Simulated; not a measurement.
# GeSiH4F2 (SMILES F[SiH](F)[GeH3]): the energy, rung by rung

The species is GeSiH4F2 (8 atoms), meant as a singlet with charge 0. As SMILES, `F[SiH](F)[GeH3]`. Geometry: optimised at r2SCAN/def2-SVP.

Each level gives the adiabatic ionisation energy (to the doublet cation, shapes relaxed at r2SCAN/def2-SVP, no zero-point term) (eV). The values are calculated.

```tsv
level	kind	program	value (eV)	CPU time (all runs)
HF/def2-SVP	Hartree–Fock	unnamed code	9.24	3.9 s
PBE/def2-SVP	GGA	unnamed code	9.66	7.3 s
r2SCAN/def2-SVP	meta-GGA	unnamed code	9.81	19 s
B3LYP/def2-SVP	global hybrid	unnamed code	9.87	10 s
MP2/def2-SVP	perturbation theory	unnamed code	9.75	4.7 s
```

All-electron rows without a relativistic Hamiltonian named are non-relativistic. The values span 9.24 to 9.87 eV. In the correlated wave-function rows the outer d shell of Ge is correlated, in sets not made for it. In so small a basis fixed costs decide the times, and correlated methods can beat functionals. Times are those of the runs behind each value, whatever else they computed, on shared processors: orders of magnitude only.

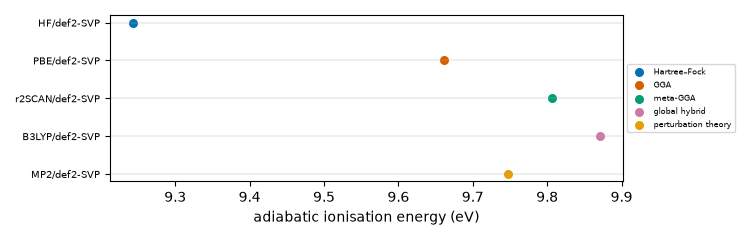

The values of the table, level by level.

Hardware for the timed runs behind this: one thread of Arm Neoverse V2. The hosts were shared with other jobs. The program was a development build.
